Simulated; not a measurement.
# Amorphous Ga₂O₃: a cell of the computed structure

Amorphous Ga₂O₃ at 5.30 g/cm³. 130 atoms were melted at 4500 K with the pair potential of Pedone and co-workers (2006) and cooled to 300 K at 100 K/ps; then Ga took the place of Fe. After that the atoms were relaxed with PBE in the fixed cell. The density was set from the start. At this density PBE finds a pressure of −3.8 GPa: the cell would rather shrink. The frame is the periodic cell; solids at its faces reach over the edge.

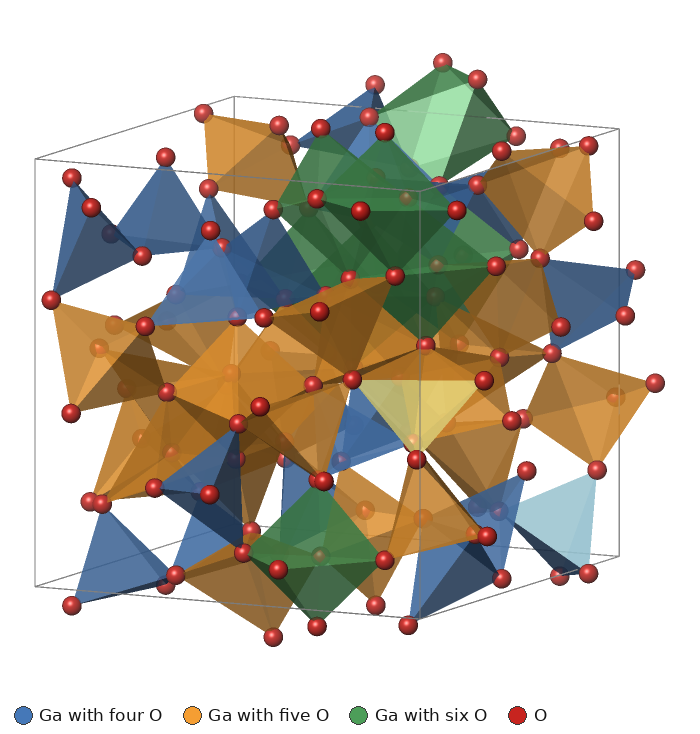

Each solid has a Ga atom inside and that atom's O neighbours at its corners; the colour tells how many there are. 46 % of the Ga atoms have five neighbours, 38 % four and 15 % six. Of the 238 pairs of neighbouring polyhedra, 199 share a corner, 38 an edge and 1 a face.

The run (relaxation of atoms, PBE, Ga2O3, 130 atoms, k-mesh 1×1×1, cutoff 420 eV) took 8.7 min on 4 threads of Arm Neoverse V1, shared host.
